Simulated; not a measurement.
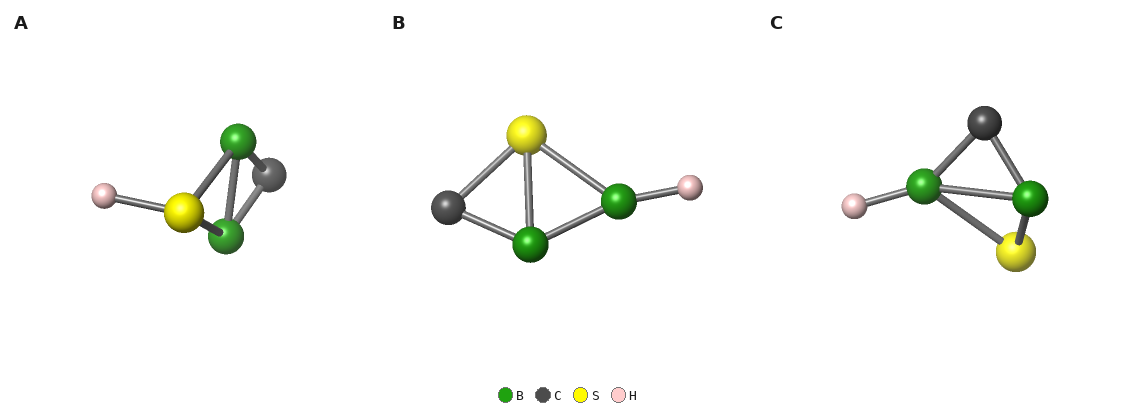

3 stationary structures of one formula. Charge +1, singlet. Geometries: PBE0-D4/def2-TZVP. Electronic energies: B3LYP-D4/def2-TZVPP, without zero-point energy. No frequency run is at hand to confirm each as a minimum.

### Which is lowest in energy, and by how much?

C is lowest (C1); B lies 0.402 eV above it (Cs), A lies 0.464 eV above it (Cs).

Time and hardware: 3 timed runs behind this (B3LYP-D4/def2-TZVPP; inputs of 5 atoms) took 1.8 to 2.1 s of wall time each, on 2 threads of Arm Neoverse V2. The hosts were shared with other jobs. The program was a development build.
